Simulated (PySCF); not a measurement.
Input

```
{"job": {"xc": "PBE0", "basis": "pcSseg-1", "solvent": "chloroform", "kind": "nmr", "pop": true}, "charge": 0, "multiplicity": 1}
C      3.450881    -1.251587     0.209401
C      2.276630    -0.957192     0.125049
C      0.891486    -0.614454     0.025442
C     -0.086060    -1.622545    -0.011824
C     -1.425592    -1.259538    -0.106916
C     -1.806671     0.076652    -0.165186
C     -0.840339     1.097726    -0.128474
N     -1.206669     2.422558    -0.233030
C      0.510652     0.732763    -0.033158
H      4.490014    -1.513508     0.283694
H      0.213660    -2.670041     0.034967
H     -2.194922    -2.035034    -0.135956
H     -2.864675     0.341114    -0.243253
H     -2.162744     2.649860     0.003218
H     -0.535948     3.107243     0.088243
H      1.282700     1.504926    -0.005777
```

Run with:

```sh
OMP_NUM_THREADS=1 python ens_run.py task.json out
```

Geometry: PBE0-D3(BJ)/def2-SVP.

These are results of PBE0/pcSseg-1, SCF density, in a chloroform solvent model, non-relativistic in PySCF 2.14.0, not measurements.

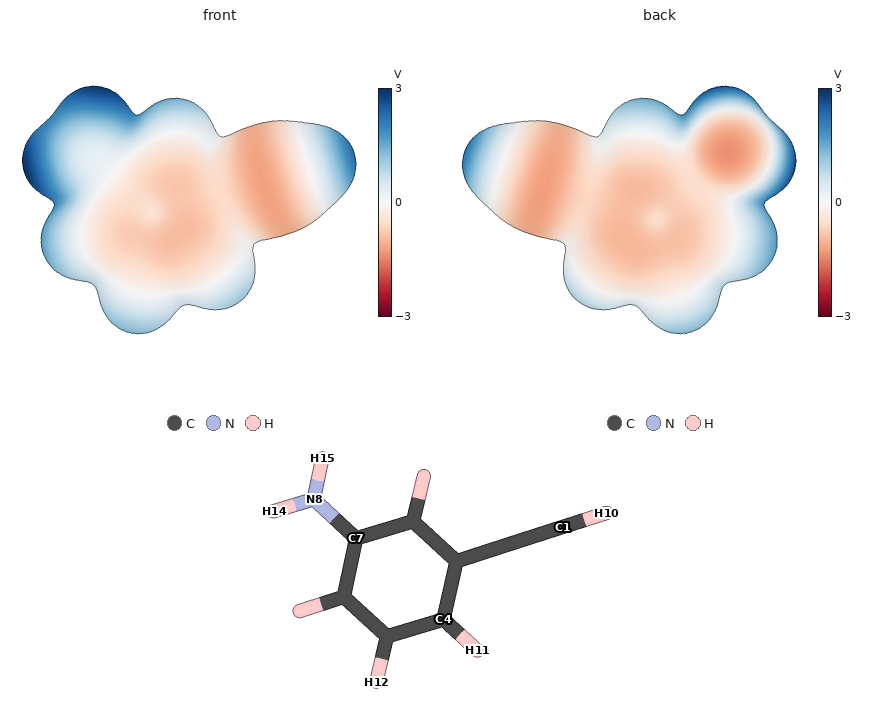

C8H7N (SMILES C#Cc1cccc(N)c1). The molecular electrostatic potential painted on the density surface at 0.004 e/bohr³, seen from the front and from behind; the colour scale runs from red (negative) to blue (positive). The bare structure is drawn below in the same view.

> Which sites attract a positive test charge, and which a negative one?

A positive charge is drawn to the negative regions and a negative charge to the positive ones. The most negative region (about −1.3 V) lies over N8, the most positive (about +2.8 V) over H14 and H15. N8 is a likely acceptor of a hydrogen bond.

Time and hardware: the PBE0/pcSseg-1 NMR shielding run behind this (16 atoms in its input) needed 50 s of wall time on one thread of Intel Xeon at 2.7 GHz, with a peak memory of 1 GiB. The host was shared, so the time is rough.
